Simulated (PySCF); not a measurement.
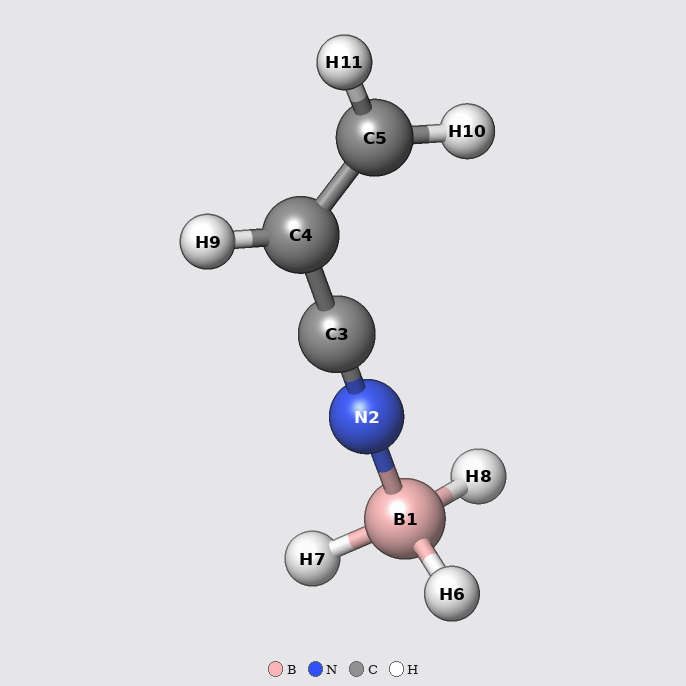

The computed structure is the end point of a GFN2-xTB optimisation. No frequency run is at hand to confirm it as a minimum. Level of theory: B3LYP/pcJ-1 indirect spin-spin coupling, non-relativistic, gas phase (PySCF 2.14.0). Isotopes: 11B, 13C, 1H, 15N.

Give the spin–spin coupling constants of these pairs, with the number of bonds between them: B1/H8, B1/H6, B1/H7, B1/N2, N2/C3, B1/C3, N2/H8, N2/H6, N2/H7, B1/C4, N2/H9, N2/C5.

```tsv
pair	bonds apart	J (Hz)
B1, H8	1	105.4
B1, H6	1	103.0
B1, H7	1	105.5
B1, N2	1	−16.3
N2, C3	1	−58.9
B1, C3	2	4.7
N2, H8	2	4.2
N2, H6	2	5.4
N2, H7	2	4.1
B1, C4	3	1.3
N2, H9	3	−2.6
N2, C5	3	−2.7
```

The geometry is semi-empirical. Around B such bond lengths and angles can be off by a tenth of an ångström or more and by several degrees, and values that hang on the shape move with them.

The B3LYP/pcJ-1 indirect spin-spin coupling run behind this (11 atoms in its input) took 34 s of wall time on one thread of Arm Neoverse N1, with a peak memory of 0.78 GiB. The host was shared, so the time is rough.
